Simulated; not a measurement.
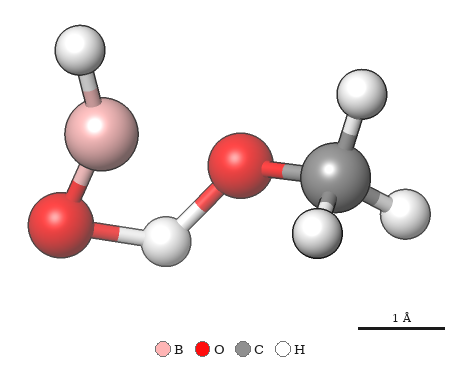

CH₅BO₂, before the constrained relaxation. A ball-and-stick model, seen at a tilt.

The reaction that was planned forms O2–H5 and breaks B1–O2, O4–H5 (atoms numbered from 1 in input order).

Computed with RKS PBE0-D4/def2-SVP.

The input:
```yaml
crystal:
  periodic: [false, false, false]
  atoms:
    - {symbol: B, position_ang: [-1.465600, 0.197800, 0.529300]}
    - {symbol: O, position_ang: [0.279100, 0.263600, 0.459400]}
    - {symbol: C, position_ang: [1.111400, -0.470700, -0.393500]}
    - {symbol: O, position_ang: [-1.605700, 1.428000, 0.258000]}
    - {symbol: H, position_ang: [-0.329500, 1.358400, 0.191900]}
    - {symbol: H, position_ang: [-2.016100, -0.778100, 0.797500]}
    - {symbol: H, position_ang: [2.121400, -0.055800, -0.333800]}
    - {symbol: H, position_ang: [0.765800, -0.426400, -1.433600]}
    - {symbol: H, position_ang: [1.139100, -1.516800, -0.075300]}
basis:
  gaussian: {orbitals: def2-SVP}
hamiltonian: {xc: pbe0, dispersion: d4}
relax: {f_tol: 0.08, max_steps: 120, escape_saddle: false, constraints: [{distance: [1, 4]}, {distance: [0, 1]}, {distance: [3, 4]}]}
```

Command:
```bash
dft run in.yaml --threads 2 --pin off --events-out ev --progress --plain --max-ram 4352MiB
```

What does the optimiser find from here?

The largest move after the best rigid fit is that of O2, 0.085 Å. Largest moves by element: O 0.085 Å, H 0.071 Å, B 0.035 Å, C 0.032 Å. Some distances before and after: B1–H6 1.152 → 1.196 Å, B1–O4 1.268 → 1.279 Å, O2–C3 1.400 → 1.409 Å, C3–H8 1.097 → 1.105 Å. Among the angles between lasting bonds that change: C3–O2–H5 127.1° → 122.6°, O2–H5–O4 120.6° → 124.0°, B1–O4–H5 81.3° → 78.2°. Over 5 geometry steps the energy falls by 0.057 eV. The largest force component left free by the constraints goes from 1.1 to 0.054 eV/Å.

The structure at the end:

```xyz
9

B    -1.4339    0.2086    0.5189
O     0.3116    0.2879    0.5339
C     1.0892   -0.4562   -0.3753
O    -1.6083    1.4307    0.1848
H    -0.3317    1.3408    0.1903
H    -1.9679   -0.8254    0.7961
H     2.1269   -0.0895   -0.3489
H     0.7181   -0.3779   -1.4134
H     1.0958   -1.5190   -0.0866
```

After the run, drawn alike:

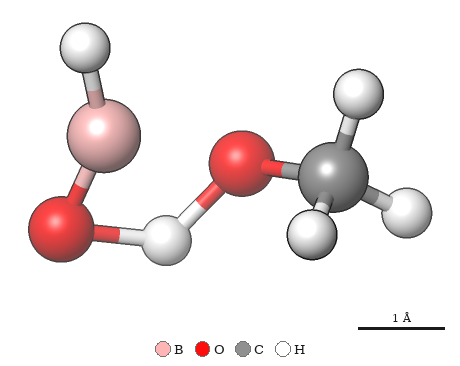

The PBE0-D4/def2-SVP run behind this (9 atoms in its input) needed 15 s (wall time) on 2 threads of Intel Xeon Platinum 8175M. The host was shared with other jobs. The program was a development build.
